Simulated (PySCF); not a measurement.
**C$_{5}$H$_{8}$O$_{3}$ (SMILES CC(=[O+])O[C@H](C)C=O) (charge +1, doublet): density, localisation and related maps**

Input

```
{"job": {"kind": "epr", "basis": "pcH-1"}, "charge": 1, "multiplicity": 2}
C      2.665323    -0.018861     0.278659
C      1.368644    -0.476180    -0.286201
O      1.157077    -1.494708    -0.878008
O      0.369804     0.435125    -0.072450
C     -0.919895     0.020283    -0.344788
C     -1.866938     1.188595    -0.366219
C     -1.393461    -1.058724     0.718247
O     -0.648708    -1.564462     1.467395
H      2.926294     0.923849    -0.206939
H      3.435327    -0.764254     0.098892
H      2.568346     0.174954     1.346020
H     -0.926613    -0.603635    -1.267380
H     -1.826093     1.754818     0.565924
H     -1.552876     1.879431    -1.152248
H     -2.888787     0.864216    -0.544125
H     -2.475044    -1.251505     0.631810
```

Command:

```sh
OMP_NUM_THREADS=1 python probes_run.py task.json out
```

Geometry: GFN2-xTB.

Theory: PySCF 2.14.0, density-fitted response routines, UKS B3LYP, pcH-1 on C H O, non-relativistic, mean-field spin-orbit, GIAO.

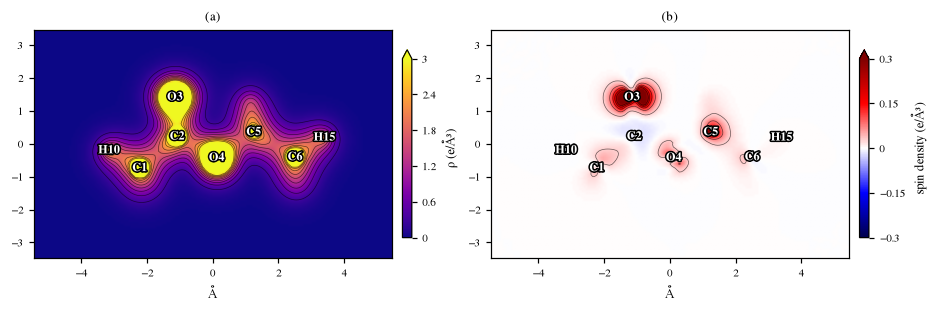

Figure 1. (a) total electron density; (b) spin density (α minus β) on the plane of atoms C1, C2 and O4.

**Describe what can be read from this map.**

Atoms in the plane: C, O and H.
C–O (1.20 Å): ρ is about 3.4 e/Å³ halfway.
C–C (1.49 Å): ρ at the midpoint is about 1.8 e/Å³.
C–H (1.09 Å): ρ at the midpoint is about 2.1 e/Å³.
The unpaired spin (1 electron) lies mostly on O8 (about 0.3), O3 (about 0.2), C5 (about 0.1), O4 (about 0.1) and C7 (about 0.1), in electrons by Hirshfeld's partition.

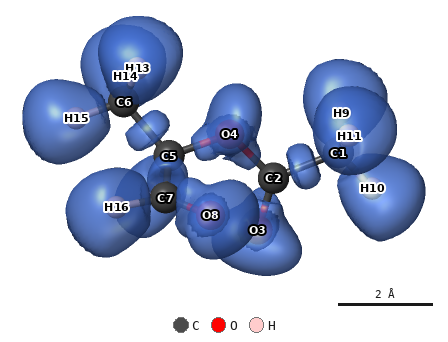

Figure 2. Isosurface of the electron localisation function at 0.75 (blue), seen at a tilt. Only the valence region is drawn (cores and ρ < 0.01 e/Å³ removed).

**Identify the bonds, lone pairs and shells in this picture.**

The ELF exceeds this value in three regions between bonded C–C atoms (shared pairs), eight regions around hydrogen nuclei and three regions on O in which the atom's valence shell and bonds are merged.


C–O (1.17 Å): the ELF peaks at about 0.85 between the atoms; a short, multiple covalent bond. C–C (1.49 Å): the ELF peaks at about 0.95 between the atoms (a shared electron pair).

Cost: the PySCF run behind this (16 atoms in its input) needed 91 s (wall time) on one thread of Arm Neoverse V1, with a peak memory of 1 GiB. The host was shared with other jobs.
